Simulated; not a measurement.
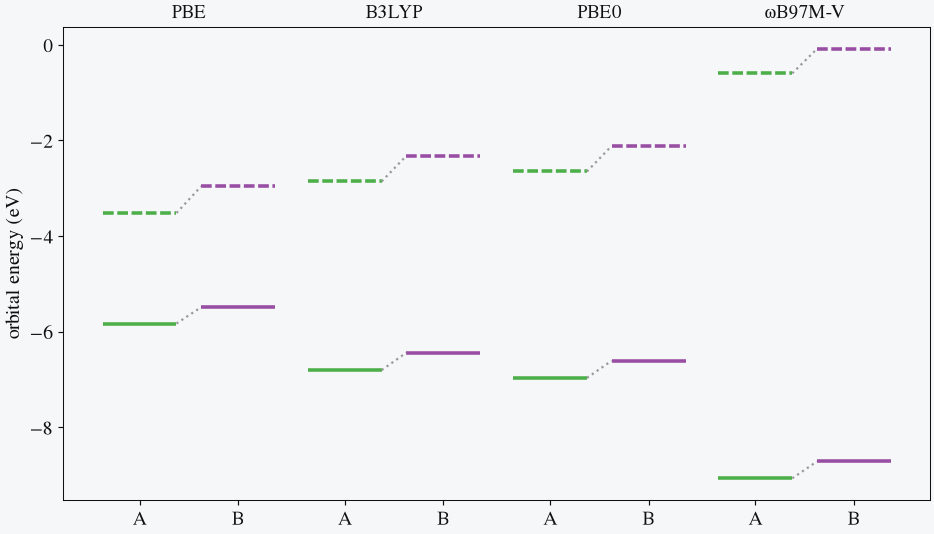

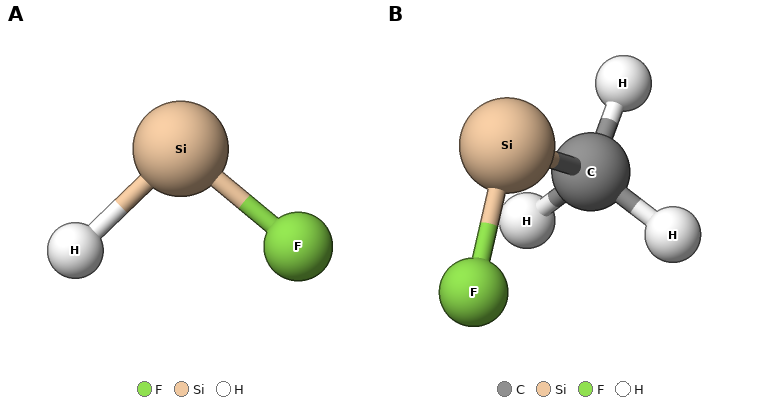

One change: A, SiHF (SMILES F[SiH]), becomes B, CH₃FSi (SMILES C[Si]F). H on Si is replaced by CH₃. HOMO (solid) and LUMO (dashed) computed in def2-TZVPP at PBE0-D4/def2-TZVP geometries, both minima by their frequencies, gas phase.

Q: What does the change do to HOMO and LUMO?

A: PBE: the HOMO rises by 0.34 eV, the LUMO rises by 0.56 eV, and the separation goes from 2.31 to 2.53 eV. B3LYP: the HOMO rises by 0.36 eV, the LUMO rises by 0.53 eV, and the separation goes from 3.95 to 4.12 eV. PBE0: the HOMO rises by 0.36 eV, the LUMO rises by 0.53 eV, and the separation goes from 4.32 to 4.49 eV. ωB97M-V: the HOMO rises by 0.35 eV, the LUMO rises by 0.51 eV, and the separation goes from 8.47 to 8.63 eV.

Q: Do the functionals agree on the effect?

A: They agree on the direction for both levels; the HOMO shift lies between 0.34 and 0.36 eV and the LUMO shift between 0.51 and 0.56 eV, while the separations themselves differ by up to 6.2 eV between functionals.
